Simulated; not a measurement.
## Geometry relaxation of TiH5SClO3

TiH5SClO3, computed with RKS PBE0/def2-SVP.

The input holds or restrains some coordinates. It belongs to a series of runs on one base structure; here: pulled along the bonds that form and break, towards end A. Figures and captions count atoms from 1; the log counts them from 0 in places.

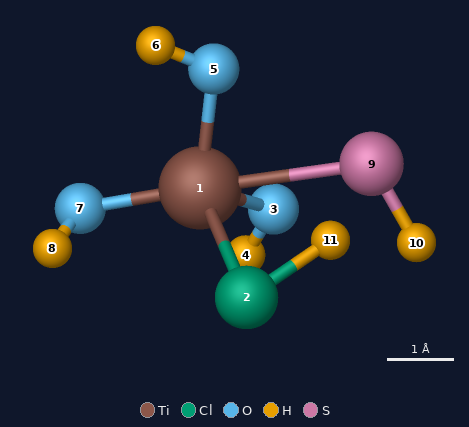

Fig. 1: The input geometry (ball-and-stick view, seen at a tilt; atoms are numbered from 1 in the order of the input). Sticks mark near contacts. Bond lengths as drawn: Cl–H 1.62 Å, Cl–Ti 2.72 Å, H–O 1.01 Å, H–S 1.40 Å, O–Ti 1.92 Å and S–Ti 2.70 Å.

## Results in brief

| quantity | value |
| --- | --- |
| outcome | converged under the restraints of the input |
| total energy | −52667.0099 eV |
| mean-field energy | −52667.0099 eV |
| largest force (length of the vector) at the end, held atoms and coordinates included | 0.916 eV/Å |
| hardware | 4 threads of Arm Neoverse V1, 24 GiB of memory available, shared host |
| wall time | 36 s (CPU time 2.3 min) |
| peak memory | 0.4 GiB |

## The input
```yaml
crystal:
  periodic: [false, false, false]
  atoms:
    - { symbol: Ti, position_ang: [0.0, 0.0, 0.0] }
    - { symbol: Cl, position_ang: [0.0, 0.0, 2.72] }
    - { symbol: O, position_ang: [1.8106, 0.0, -0.6394] }
    - { symbol: H, position_ang: [2.1269, -0.9521, -0.756] }
    - { symbol: O, position_ang: [-0.9043, 1.5667, -0.6394] }
    - { symbol: H, position_ang: [-1.8621, 1.336, -0.8617] }
    - { symbol: O, position_ang: [-0.9043, -1.5667, -0.6394] }
    - { symbol: H, position_ang: [-1.359, -2.0324, 0.133] }
    - { symbol: S, position_ang: [1.416, 2.1354, 0.8514] }
    - { symbol: H, position_ang: [2.4929, 1.7005, 1.6331] }
    - { symbol: H, position_ang: [0.8437, 1.2724, 2.1635] }
basis:
  gaussian: { orbitals: def2-SVP }
hamiltonian:
  xc: pbe0
relax:
  f_tol: 0.15
  max_steps: 25
  restrain:
    - { distance: [0, 8], at: 3.6, k: 30.0 }
    - { distance: [10, 1], at: 2.57, k: 30.0 }
    - { distance: [0, 1], at: 2.37, k: 30.0 }
    - { distance: [10, 8], at: 1.4, k: 30.0 }
output:
  orbitals: {}
```

Run as:
```bash
dft run input.yaml --threads 4 --pin off --max-ram 5120MiB --backend cpu --events-out ev --progress --plain --runs-dir out
```

## Output
```
The last accepted step is kept in [file] (removed where the run ends without a failure and the disk answers)
Engine: dft, aarch64-unknown-linux-gnu
Functional definition: PBE0
  parameter a = 0.25
  parameter kappa = 0.804
  parameter beta = 0.06672455060314922
  exchange = (1 - a)*pbe_x(kappa = kappa, mu = beta*pi^2/3) + a*exact_x
  correlation = pbe_c(beta = beta)
1443 factors; integrals over basis functions are off by at most 2.3e-4 eV
mean field evaluation 1: about -52644.3815 eV, gradient 9.6e1 eV
mean field evaluation 2: about -52059.4255 eV, gradient 4.5e2 eV
mean field evaluation 4: about -52625.7121 eV, gradient 1.4e2 eV
mean field evaluation 8: about -52663.8387 eV, gradient 5.6e0 eV
mean field evaluation 16: about -52663.9612 eV, gradient 3.9e-3 eV
mean field -52663.96121844 eV, -1935.3648778627 hartree, gradient 1.6e-5 eV, S^2 0.000000; 0 other end points of the search recorded, 0 dependent functions left out
the calculation of the forces begins
reference -52663.96129517 eV, -1935.3648806826 hartree; 42, 42 occupied and 92, 92 virtual orbitals, 1443 factors
relax step   1: F+E_penalty+E_count = -52663.96121844 eV  Δ(F+E_penalty+E_count) = +0.000e0 eV  max|allowed force component| = 3.258e0 eV/Å  E_restraint = 28.49006356 eV  max|allowed force component, restraints' pulls added| = 2.759e1 eV/Å  Δτ_max = 0.0000 Å  (38 SCF iters, accepted)
  distance Ti 0 - S 8 = 2.7000 Å
  distance H 10 - Cl 1 = 1.6250 Å
  distance Ti 0 - Cl 1 = 2.7200 Å
  distance H 10 - S 8 = 1.6715 Å
these checks for a lower state are left out or cut short: starts, cluster_reference, orbital_swaps, neighbouring_geometries, increment
1443 factors; integrals over basis functions are off by at most 3.1e-4 eV
mean field evaluation 32: about -52664.6071 eV, gradient 1.3e-5 eV
mean field -52664.60706306 eV, -1935.3886122148 hartree, gradient 1.3e-5 eV, S^2 0.000000; 0 other end points of the search recorded, 0 dependent functions left out
[... from here on the field's lines of each further geometry are left out, up to the last ...]
relax step   2: F+E_penalty+E_count = -52664.60706306 eV  Δ(F+E_penalty+E_count) = -6.458e-1 eV  max|allowed force component| = 3.418e0 eV/Å  E_restraint = 12.75931226 eV  max|allowed force component, restraints' pulls added| = 1.858e1 eV/Å  Δτ_max = 0.1940 Å  (45 SCF iters, accepted)
relax step   3: F+E_penalty+E_count = -52665.12218823 eV  Δ(F+E_penalty+E_count) = -5.151e-1 eV  max|allowed force component| = 5.056e0 eV/Å  E_restraint = 3.72344726 eV  max|allowed force component, restraints' pulls added| = 8.363e0 eV/Å  Δτ_max = 0.1947 Å  (37 SCF iters, accepted)
relax step   4: F+E_penalty+E_count = -52666.02615404 eV  Δ(F+E_penalty+E_count) = -9.040e-1 eV  max|allowed force component| = 4.316e0 eV/Å  E_restraint = 0.44876561 eV  max|allowed force component, restraints' pulls added| = 3.572e0 eV/Å  Δτ_max = 0.1948 Å  (35 SCF iters, accepted)
relax step   5: F+E_penalty+E_count = -52666.83682536 eV  Δ(F+E_penalty+E_count) = -8.107e-1 eV  max|allowed force component| = 1.131e0 eV/Å  E_restraint = 0.02235267 eV  max|allowed force component, restraints' pulls added| = 8.706e-1 eV/Å  Δτ_max = 0.1945 Å  (34 SCF iters, accepted)
relax step   6: F+E_penalty+E_count = -52666.96504763 eV  Δ(F+E_penalty+E_count) = -1.282e-1 eV  max|allowed force component| = 9.139e-1 eV/Å  E_restraint = 0.02099519 eV  max|allowed force component, restraints' pulls added| = 2.362e-1 eV/Å  Δτ_max = 0.1999 Å  (35 SCF iters, accepted)
relax step   7: F+E_penalty+E_count = -52666.99094046 eV  Δ(F+E_penalty+E_count) = -2.589e-2 eV  max|allowed force component| = 9.608e-1 eV/Å  E_restraint = 0.02011139 eV  max|allowed force component, restraints' pulls added| = 2.728e-1 eV/Å  Δτ_max = 0.2000 Å  (34 SCF iters, accepted)
relax step   8: F+E_penalty+E_count = -52666.99734264 eV  Δ(F+E_penalty+E_count) = -6.402e-3 eV  max|allowed force component| = 9.503e-1 eV/Å  E_restraint = 0.02062393 eV  max|allowed force component, restraints' pulls added| = 3.248e-1 eV/Å  Δτ_max = 0.1999 Å  (33 SCF iters, accepted)
the calculation of the forces begins
reference -52667.00988782 eV, -1935.4769143959 hartree; 42, 42 occupied and 92, 92 virtual orbitals, 1444 factors
relax step   9: F+E_penalty+E_count = -52667.00981523 eV  Δ(F+E_penalty+E_count) = -1.247e-2 eV  max|allowed force component| = 9.137e-1 eV/Å  E_restraint = 0.02082284 eV  max|allowed force component, restraints' pulls added| = 1.274e-1 eV/Å  Δτ_max = 0.0868 Å  (35 SCF iters, accepted)
  distance Ti 0 - S 8 = 3.5985 Å
  distance H 10 - Cl 1 = 2.5714 Å
  distance Ti 0 - Cl 1 = 2.3396 Å
  distance H 10 - S 8 = 1.3786 Å
1444 factors; integrals over basis functions are off by at most 7.0e-4 eV
mean field evaluation 96: about -52667.0098 eV, gradient 3.7e-3 eV
```

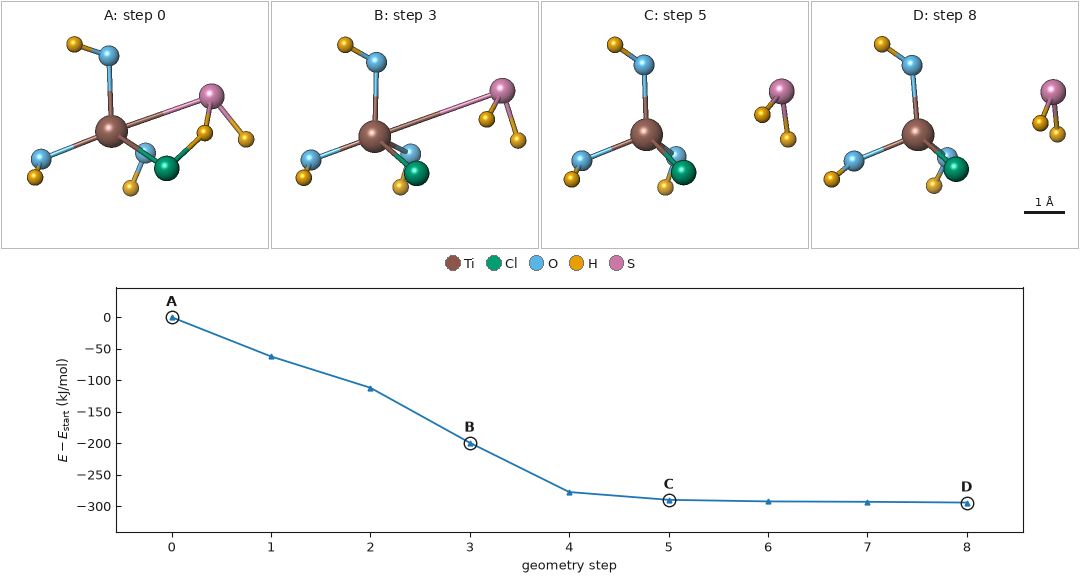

Fig. 2: Frames of the restrained relaxation (ball-and-stick view, seen at a tilt) above the curves, on which the letters mark them (the first geometry is step 0 here and step 1 in the log).

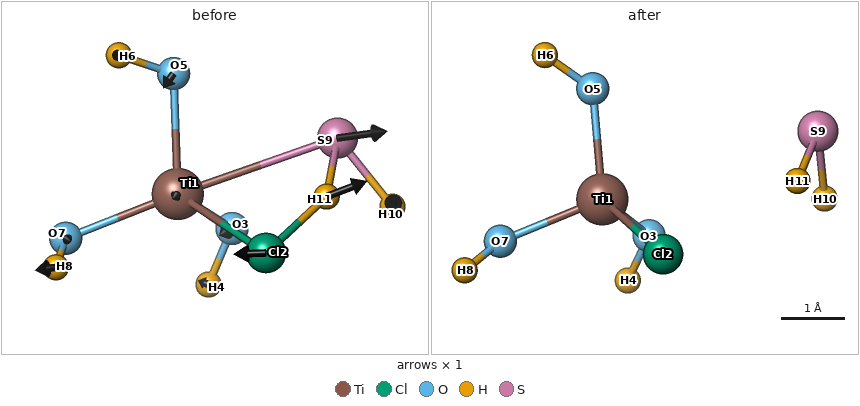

Fig. 3: Before (left) and after (right) the restrained relaxation, at one scale (ball-and-stick view, seen at a tilt). The black arrows give the displacements, at true length. The atom that moves furthest after the best rigid fit is S9 (0.88 Å). Largest moves by element: S 0.88 Å, H 0.70 Å, Cl 0.53 Å, O 0.32 Å, Ti 0.16 Å. Among the contacts that change: Cl2–H11 1.625 → 2.571 Å, Ti1–S9 2.700 → 3.599 Å, Ti1–Cl2 2.720 → 2.340 Å, S9–H11 1.671 → 1.379 Å. Bonds break: Ti1–S9 (2.70 → 3.60 Å). Among the angles that change: Ti1–O7–H8 109.5° → 138.7°, H10–S9–H11 70.4° → 92.0°, Ti1–O5–H6 109.5° → 128.4°. After 8 geometry steps the energy has fallen by 294.1 kJ/mol. The largest force component goes from 3.3 to 0.91 eV/Å. (Atoms are counted from 1 in the order of the input.)

```
mean field -52667.00981523 eV, -1935.4769117284 hartree, gradient 2.4e-5 eV, S^2 0.000000; 1 other end points of the search recorded, 0 dependent functions left out
the calculation of the forces begins
reference -52667.00988782 eV, -1935.4769143959 hartree; 42, 42 occupied and 92, 92 virtual orbitals, 1444 factors
Total energy: -52667.00988782 eV, -1935.4769143959 hartree
Atom 0 at    -0.083363    -0.122478     0.068941 Å, force    -0.184925    -0.046512     0.885018 eV/Å
Atom 1 at    -0.287231    -0.272586     2.394779 Å, force     0.062852     0.025310    -0.913660 eV/Å
Atom 2 at     1.587024    -0.221845    -0.518272 Å, force     0.085222    -0.010752    -0.005901 eV/Å
Atom 3 at     2.009623    -1.013986    -0.868687 Å, force     0.010486     0.002056     0.000528 eV/Å
Atom 4 at    -0.926866     1.257698    -0.644204 Å, force     0.016065    -0.014823     0.023342 eV/Å
Atom 5 at    -1.807631     1.284779    -1.031572 Å, force    -0.022840     0.010722    -0.013371 eV/Å
Atom 6 at    -0.907025    -1.575847    -0.470281 Å, force     0.054299     0.084997     0.038036 eV/Å
Atom 7 at    -1.471977    -2.263008    -0.106535 Å, force    -0.016791    -0.033527     0.011732 eV/Å
Atom 8 at     1.689679     2.684070     1.457792 Å, force    -0.266222    -0.410239     0.446295 eV/Å
Atom 9 at     2.720120     1.835510     1.261284 Å, force    -0.008562    -0.006388    -0.011419 eV/Å
Atom 10 at     1.138047     1.867494     2.421856 Å, force     0.270415     0.399157    -0.460601 eV/Å
Dipole moment:    -0.240441    -0.666799    -0.462225 e Å
```

## Trajectory as extended XYZ (Å, eV, eV/Å), 9 frames, from step=1 to step=9
```
11
Properties=species:S:1:pos:R:3:forces:R:3 step=1 energy=-52663.96122
Ti    0.0000    0.0000    0.0000    1.7240   1.9255  -1.6169
Cl    0.0000    0.0000    2.7200   -0.3808  -0.7791  -1.0412
O     1.8106    0.0000   -0.6394   -2.2252  -2.9802   0.2605
H     2.1269   -0.9521   -0.7560   -0.5801   1.4539  -0.1123
O    -0.9043    1.5667   -0.6394   -0.7139  -3.2578   0.5526
H    -1.8621    1.3360   -0.8617    1.6467   0.4777   0.2359
O    -0.9043   -1.5667   -0.6394    0.4233   1.4304   2.9880
H    -1.3590   -2.0324    0.1330    0.6482   0.5548  -1.5756
S     1.4160    2.1354    0.8514    0.0649  -0.1662   2.9257
H     2.4929    1.7005    1.6331   -0.3807   0.1544  -1.2405
H     0.8437    1.2724    2.1635   -0.2265   1.1867  -1.3762
11
Properties=species:S:1:pos:R:3:forces:R:3 step=2 energy=-52664.60706
Ti   -0.0616   -0.0992    0.0178    2.3995   3.3682  -0.8467
Cl   -0.0865   -0.1326    2.6708   -0.3395  -0.6587  -1.8932
O     1.7747   -0.0230   -0.6311   -2.7769  -2.2944   0.7298
H     2.1236   -0.9459   -0.7585   -0.3696   0.9676  -0.0974
O    -0.9016    1.5269   -0.6285   -0.3132  -3.4182   0.8142
H    -1.8526    1.3393   -0.8611    1.1599   0.3609   0.1385
O    -0.9088   -1.5706   -0.6264    0.2061   0.8106   1.8057
H    -1.3580   -2.0328    0.1251    0.2063   0.0636  -0.8802
S     1.4936    2.2794    0.9483   -0.7405  -1.0852   2.5976
H     2.5060    1.6967    1.6325    0.7384   0.2013  -0.7170
H     0.9316    1.4217    2.0763   -0.1705   1.6844  -1.6513
11
Properties=species:S:1:pos:R:3:forces:R:3 step=3 energy=-52665.12219
Ti   -0.1124   -0.1793    0.0442    3.2839   5.0557  -0.2077
Cl   -0.1757   -0.2742    2.5840   -0.1940  -0.3788  -2.1609
O     1.7286   -0.0487   -0.6151   -2.9385  -1.7090   0.9980
H     2.1199   -0.9382   -0.7595   -0.2176   0.5451  -0.0876
O    -0.9001    1.4763   -0.6131    0.0551  -3.2946   1.0062
H    -1.8430    1.3420   -0.8606    0.6877   0.2276   0.0432
O    -0.9112   -1.5698   -0.6125   -0.4949  -0.5848   0.5530
H    -1.3594   -2.0368    0.1184   -0.1482  -0.3505  -0.3835
S     1.5681    2.3994    1.0304   -0.5963  -0.5193   1.3171
H     2.5305    1.6996    1.6254    1.4370   0.0340  -0.4729
H     1.0153    1.5895    2.0235   -0.8742   0.9745  -0.6047
11
Properties=species:S:1:pos:R:3:forces:R:3 step=4 energy=-52666.02615
Ti   -0.1268   -0.2030    0.0457    2.7944   4.3162  -0.0291
Cl   -0.2380   -0.3828    2.4441   -0.0620  -0.1231  -1.6415
O     1.6543   -0.0881   -0.5859   -2.1898  -1.1838   0.8186
H     2.1080   -0.9349   -0.7600   -0.1990   0.3798  -0.0288
O    -0.8967    1.3963   -0.5843    0.0513  -2.4078   0.7740
H    -1.8316    1.3377   -0.8608    0.4607   0.1162   0.0387
O    -0.9244   -1.5858   -0.6013   -0.6020  -0.8759   0.0488
H    -1.3720   -2.0571    0.1177   -0.2554  -0.4561  -0.1590
S     1.6616    2.5426    1.1237   -0.2006  -0.6081   0.9159
H     2.5930    1.7050    1.6002    1.0946   0.1605  -0.5265
H     1.0330    1.7301    2.0259   -0.8922   0.6822  -0.2112
11
Properties=species:S:1:pos:R:3:forces:R:3 step=5 energy=-52666.83682
Ti   -0.0973   -0.1665   -0.0052    0.5545   0.9296   0.8814
Cl   -0.2542   -0.4339    2.3127    0.0278   0.0656  -0.9530
O     1.5888   -0.1390   -0.5705   -0.0867  -0.5618  -0.0122
H     2.0704   -0.9591   -0.7614   -0.0540   0.2148  -0.0229
O    -0.8994    1.3197   -0.5645   -0.3978  -0.4218  -0.0346
H    -1.8233    1.3068   -0.8614    0.2400   0.1182   0.0361
O    -0.9389   -1.5997   -0.5870   -0.1730  -0.1901   0.1899
H    -1.3860   -2.0772    0.1277   -0.1088  -0.2397  -0.1926
S     1.7421    2.6449    1.2682   -0.0776  -1.1308   0.8801
H     2.7141    1.7192    1.5363   -0.0688   0.5062  -0.3364
H     0.9442    1.8446    2.0703    0.1444   0.7097  -0.4357
11
Properties=species:S:1:pos:R:3:forces:R:3 step=6 energy=-52666.96505
Ti   -0.0574   -0.1408   -0.0193   -0.0353   0.0442   0.8973
Cl   -0.2191   -0.3877    2.3027    0.0463   0.0876  -0.9139
O     1.6073   -0.2198   -0.6246   -0.0151  -0.1273  -0.0190
H     2.0651   -1.0321   -0.8733    0.0044   0.0339  -0.0202
O    -0.8868    1.3019   -0.6277   -0.0887  -0.1796  -0.0164
H    -1.8107    1.3299   -0.9047    0.0309   0.0499  -0.0194
O    -0.9403   -1.5937   -0.5271    0.1085   0.2320   0.1552
H    -1.4060   -2.1128    0.1406   -0.0640  -0.1407  -0.0880
S     1.7017    2.6638    1.3961   -0.1689  -0.5877   0.4197
H     2.6879    1.7293    1.4497   -0.1779   0.2122  -0.0361
H     0.9187    1.9220    2.2528    0.3598   0.3754  -0.3593
11
Properties=species:S:1:pos:R:3:forces:R:3 step=7 energy=-52666.99094
Ti   -0.0526   -0.1226    0.0592   -0.2058   0.1044   0.9608
Cl   -0.2939   -0.3062    2.3802    0.1175   0.0897  -0.8869
O     1.6114   -0.2194   -0.5465    0.1132  -0.2728  -0.1106
H     1.9432   -0.9905   -1.0263    0.0573   0.1196   0.0759
O    -0.8697    1.2595   -0.6720   -0.1509   0.0809  -0.0205
H    -1.7721    1.2780   -1.0121    0.0411   0.0187   0.0120
O    -0.9335   -1.5511   -0.4612    0.0445  -0.0729   0.0050
H    -1.3866   -2.2287    0.0521   -0.0120  -0.0285  -0.0376
S     1.7186    2.6785    1.4552   -0.3539  -0.4341   0.4027
H     2.6941    1.7480    1.3859    0.0008   0.0195  -0.0145
H     1.0016    1.9141    2.3504    0.3480   0.3754  -0.3863
11
Properties=species:S:1:pos:R:3:forces:R:3 step=8 energy=-52666.99734
Ti   -0.0827   -0.1436    0.0561    0.2700   0.1541   0.9005
Cl   -0.2531   -0.2500    2.3887   -0.0172  -0.0637  -0.9503
O     1.5924   -0.2218   -0.5373   -0.0937  -0.0244   0.0308
H     2.0077   -1.0104   -0.9054    0.0033   0.0046   0.0123
O    -0.9258    1.2386   -0.6554   -0.0814  -0.0677   0.0136
H    -1.8110    1.2508   -1.0349   -0.0017   0.0384  -0.0181
O    -0.8765   -1.6125   -0.4885   -0.1519  -0.0515   0.1262
H    -1.5275   -2.1994   -0.0867    0.0611  -0.0039  -0.0680
S     1.6713    2.6718    1.4537   -0.1731  -0.3923   0.4511
H     2.7204    1.8328    1.3070   -0.0472   0.0350  -0.0206
H     1.1452    1.9036    2.4677    0.2318   0.3714  -0.4775
11
Properties=species:S:1:pos:R:3:forces:R:3 step=9 energy=-52667.00981
Ti   -0.0834   -0.1225    0.0689   -0.1849  -0.0465   0.8850
Cl   -0.2872   -0.2726    2.3948    0.0629   0.0253  -0.9137
O     1.5870   -0.2218   -0.5183    0.0852  -0.0108  -0.0059
H     2.0096   -1.0140   -0.8687    0.0105   0.0021   0.0005
O    -0.9269    1.2577   -0.6442    0.0161  -0.0148   0.0233
H    -1.8076    1.2848   -1.0316   -0.0228   0.0107  -0.0134
O    -0.9070   -1.5758   -0.4703    0.0543   0.0850   0.0380
H    -1.4720   -2.2630   -0.1065   -0.0168  -0.0335   0.0117
S     1.6897    2.6841    1.4578   -0.2662  -0.4102   0.4463
H     2.7201    1.8355    1.2613   -0.0086  -0.0064  -0.0114
H     1.1380    1.8675    2.4219    0.2704   0.3992  -0.4606
```

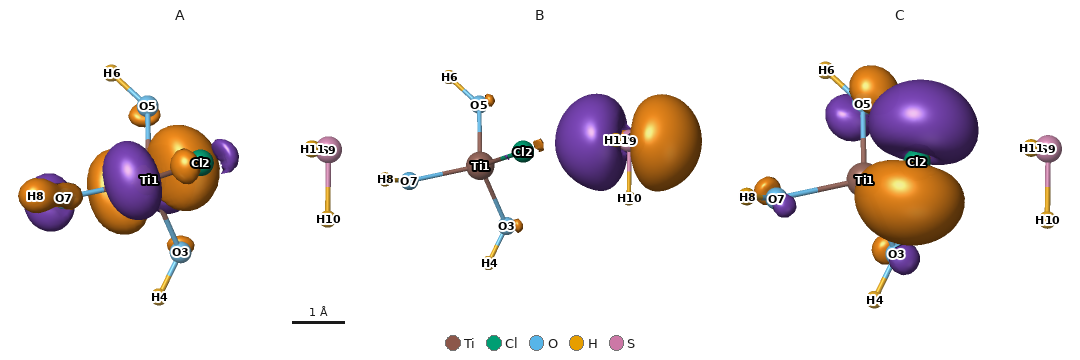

Fig. 4: Three frontier orbitals at ±0.15 Å⁻³ᐟ² (orange and purple are the two phases). C is the HOMO−1 (−8.34 eV). B is the HOMO (−6.95 eV). A is the LUMO (−2.09 eV). By Hirshfeld shares it lies mainly on Ti1 (75 %) and O7 (10 %). The HOMO–LUMO gap is 4.86 eV between the orbital energies.

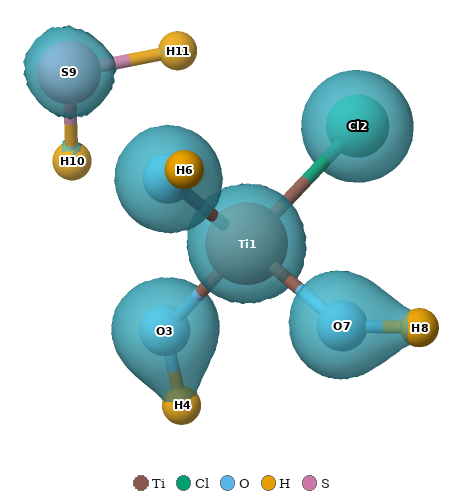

Fig. 5: Isosurface of the total electron density at 1.5 e/Å³ (cyan), seen at an oblique angle. At this value the surface falls into eight separate pieces. It is pinched off along the Ti···S (3.60 Å), Ti–O (1.76 Å) and Ti–Cl (2.34 Å) contacts. On the grid the lowest density along these lines, outside the cores, is 0.04 e/Å³ (Ti···S, 3.60 Å), 1.1 e/Å³ (Ti–O, 1.76 Å), 0.46 e/Å³ (Ti–Cl, 2.34 Å) and 2.3 e/Å³ (O–H, 0.96 Å).
